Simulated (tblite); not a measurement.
## Energy and gradient calculation, with input and output: CH$_{7}$AlN$_{2}$O

The run: energy and gradient calculation of CH$_{7}$AlN$_{2}$O, SMILES C[NH][Al]([NH2])[OH]. Method and program: GFN1-xTB, R-SCC, ALPB solvent dmf (tblite 0.8.0).

The geometry: force field.

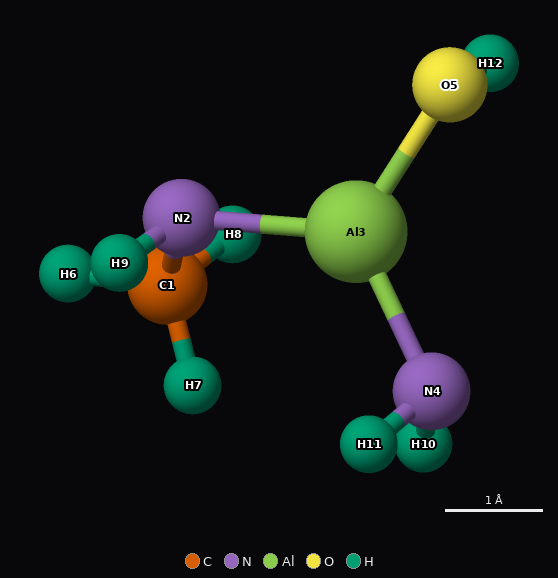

*The structure as given in the input (ball-and-stick view, seen at a tilt; atoms are numbered from 1 in the order of the input). Sticks mark near contacts.*

Bond lengths as drawn: Al–N 1.87 to 1.92 Å, Al–O 1.85 Å, C–H 1.08 to 1.17 Å, C–N 1.41 Å, H–N 1.04 to 1.12 Å and H–O 0.97 Å.

## Input (script.py)
```python
import json
import numpy as np
from tblite.interface import Calculator
from tblite.interface import symbols_to_numbers

symbols = list(map(str, np.loadtxt("start.xyz", skiprows=2, usecols=0, dtype=str, ndmin=1)))
numbers = np.array(symbols_to_numbers(symbols))
positions = np.loadtxt("start.xyz", skiprows=2, usecols=(1, 2, 3), ndmin=2) / 0.529177210903

calc = Calculator("GFN1-xTB", numbers, positions, charge=0, uhf=0)
calc.add("alpb-solvation", "dmf", "reference")
wfn = calc.singlepoint()

print(f"Total energy: {wfn.get('energy') * 627.5095:.8f} kcal/mol")
eps = np.atleast_2d(wfn.get("orbital-energies")) * 27.211386
occ = np.atleast_2d(wfn.get("orbital-occupations"))
filled = occ.sum(axis=0) if eps.shape[0] == 1 else occ[0]
homo = np.nonzero(filled > 0.5)[0].max()
print(f"HOMO {eps[0, homo]:.4f} eV")
if homo + 1 < eps.shape[1]:
    print(f"LUMO {eps[0, homo + 1]:.4f} eV, gap {eps[0, homo + 1] - eps[0, homo]:.4f} eV")
mu = wfn.get("dipole") * 2.541746
print(f"Dipole moment: {np.linalg.norm(mu):.4f} D, components " + " ".join(f"{c:.4f}" for c in mu))
q = wfn.get("charges")
g = wfn.get("gradient")
print("atom     charge      dE/dx        dE/dy        dE/dz   (Eh/bohr)")
for i, s in enumerate(symbols):
    print(f"{s:<2}{i + 1:<3} {q[i]:9.4f} {g[i, 0]:12.7f} {g[i, 1]:12.7f} {g[i, 2]:12.7f}")
print(f"gradient norm {np.linalg.norm(g):.6f} Eh/bohr")
out = {k: np.asarray(wfn.get(k)).tolist() for k in ("energy", "gradient", "charges", "dipole", "orbital-energies", "orbital-occupations")}
out.update(symbols=symbols, positions=(positions * 0.529177210903).tolist())
json.dump(out, open("results.json", "w"))
```

## File start.xyz
```
12
start geometry
C     -1.136500     0.294500     1.240500
N      0.270000     0.382200     1.201800
Al     0.888600     0.167000    -0.608200
N      0.544400    -1.393100    -1.589300
O      1.964700     1.459800    -1.377300
H     -1.536500     0.477900     2.273500
H     -1.533000    -0.633200     0.848800
H     -1.569900     1.188400     0.618800
H      0.632900    -0.412200     1.796200
H     -0.570300    -1.451400    -1.590900
H      0.788300    -2.219400    -1.001300
H      1.334200     2.084200    -1.778600
```

Command:
```bash
python script.py
```

## The program's output
```
------------------------------------------------------------
  cycle        total energy    energy error   density error
------------------------------------------------------------
      1     -18.04174205579  -1.8153828E+01   6.6583174E-01
      2     -18.32360986889  -2.8186781E-01   2.7615860E-01
      3     -18.33107397256  -7.4641037E-03   1.1919696E-01
      4     -18.33239888332  -1.3249108E-03   2.0931752E-02
      5     -18.33280656209  -4.0767877E-04   6.7520521E-03
      6     -18.33287148625  -6.4924165E-05   2.0641377E-03
      7     -18.33287753637  -6.0501203E-06   3.2581634E-04
      8     -18.33287752131   1.5064408E-08   2.6910225E-04
      9     -18.33287774090  -2.1959031E-07   9.0848990E-05
     10     -18.33287776673  -2.5830889E-08   4.1144943E-06
------------------------------------------------------------

 total:                                   0.006 sec
Total energy: -11504.05496096 kcal/mol
HOMO -10.1441 eV
LUMO -7.3560 eV, gap 2.7881 eV
Dipole moment: 6.2434 D, components -5.2519 -2.8168 1.8608
atom     charge      dE/dx        dE/dy        dE/dz   (Eh/bohr)
C 1      0.0887    0.0503488   -0.0434800    0.0021839
N 2     -0.4834   -0.0477525    0.0134953   -0.0087858
Al3      0.5254   -0.0172332   -0.0068021    0.0016493
N 4     -0.5318    0.0479103    0.0120872   -0.0096072
O 5     -0.6531    0.0315139    0.0123182   -0.0069548
H 6      0.0210   -0.0079334    0.0072063    0.0112351
H 7      0.0247    0.0069599    0.0073114    0.0018230
H 8      0.0145   -0.0084538    0.0286069   -0.0142650
H 9      0.2063    0.0063762   -0.0168525    0.0140824
H 10     0.2038   -0.0522604   -0.0021763    0.0015112
H 11     0.2212    0.0034924   -0.0144346    0.0095984
H 12     0.3628   -0.0129684    0.0027201   -0.0024704
gradient norm 0.127429 Eh/bohr
```

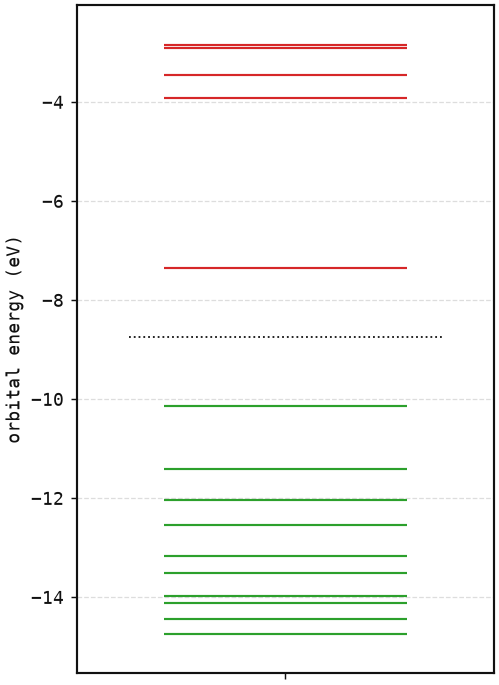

*Orbital energies near the frontier; the dotted line parts filled from empty levels, and levels within 0.02 eV of each other stand side by side.*

Highest filled −10.14 eV, lowest empty −7.36 eV, 2.78 eV apart.

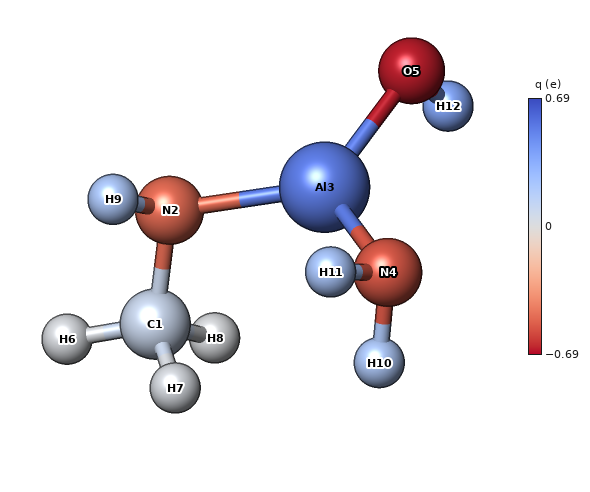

*Mulliken charges, as the colour of each atom (ball-and-stick view, seen at a tilt; atoms are numbered from 1 in the order of the input).*

By element: C +0.09, N −0.53 to −0.48, Al +0.53, O −0.65 and H +0.01 to +0.36 e.

## Key numbers

| quantity | value |
| --- | --- |
| outcome | converged |
| total energy | −18.332878 hartree |
| basis functions | 39 |
| largest force | 3.423 eV/Å |
| HOMO | −10.14 eV |
| LUMO | −7.36 eV |
| dipole moment | 6.24 D |
| hardware | 1 thread of Arm Neoverse V1, 24 GiB of memory available, shared host |
| peak memory | 0.11 GiB |

Timing: the tblite run behind this (12 atoms in its input) took 0.16 s of wall time on one thread of Arm Neoverse V1. The machine was shared with other jobs.
